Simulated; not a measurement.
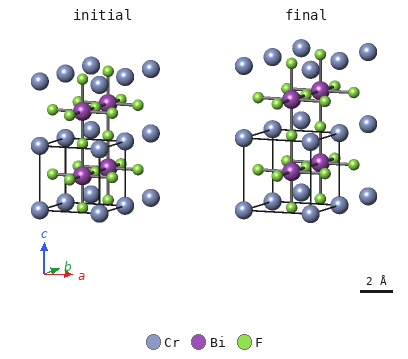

The structure of a crystal of CrBiF3 (a generated structure, set up in Pm-3m) (coarse preliminary run) before (left) and after (right) a relaxation, at one scale.

The picture is a ball-and-stick view of the cell of the calculation, repeated 1 × 2 × 2 with one cell outlined, seen slightly off an axis.

Theory: DFT PBE, scalar-relativistic, plane waves, PAW.

The input:
```yaml
crystal:
  lattice:
    - [4.17113566, 0.0, 0.0]
    - [0.0, 4.17113566, 0.0]
    - [0.0, 0.0, 4.17113566]
  atoms:
    - { symbol: Cr, position: [0.0, 0.0, 0.0], spin: 3.0 }
    - { symbol: Bi, position: [0.5, 0.5, 0.5] }
    - { symbol: F, position: [0.5, 0.5, 0.0] }
    - { symbol: F, position: [0.5, 0.0, 0.5] }
    - { symbol: F, position: [0.0, 0.5, 0.5] }
basis:
  ecutwfc: 420
kpoints:
  mp_grid: { grid: [4, 4, 4] }
hamiltonian:
  xc: pbe
scf:
  occupations: { method: gaussian, width: 0.1 }
  lower_state_search: "off"
output:
  forces: true
  stress: true
  eigenvalues: true
  populations: true
magnetization:
  spin_polarized: true
relax:
  adjacent_minimum: "off"
  f_tol: 0.04
  max_steps: 70
  cell: { stress_tol: 0.4 }
```

Command:
```bash
dft run input.yaml --threads 1 --pin off --max-ram 2048MiB --backend cpu --events-out ev --progress --plain --runs-dir out
```

**Describe what moved and what it gained.**

The atoms keep their places relative to the cell (all moves are under 0.005 Å). The drawn cell changes as follows: a = b = c 4.171 → 4.673 Å (+12.0 %); the volume changes by +40.7 %. Near-neighbour distances that change, for instance: Bi2–F3 2.086 → 2.337 Å. The space group stays Pm-3m (No. 221). The energy falls by 566 meV per atom in 5 accepted moves (7 points after the start). All forces vanish by symmetry, so only the cell relaxes. Pressure: 42.06 GPa at the start and 0.32 GPa at the end. The SCF was repeated twice at an unchanged geometry on a basis and grid sized afresh for the cell, which shifted the energy by 66.8 meV per atom at most. The run took 35 s on 1 thread of Arm Neoverse V1, on a shared host, peak memory 0.38 GiB.

Limits of the set-up: the k-point mesh may be coarse for a cell with partly filled bands.
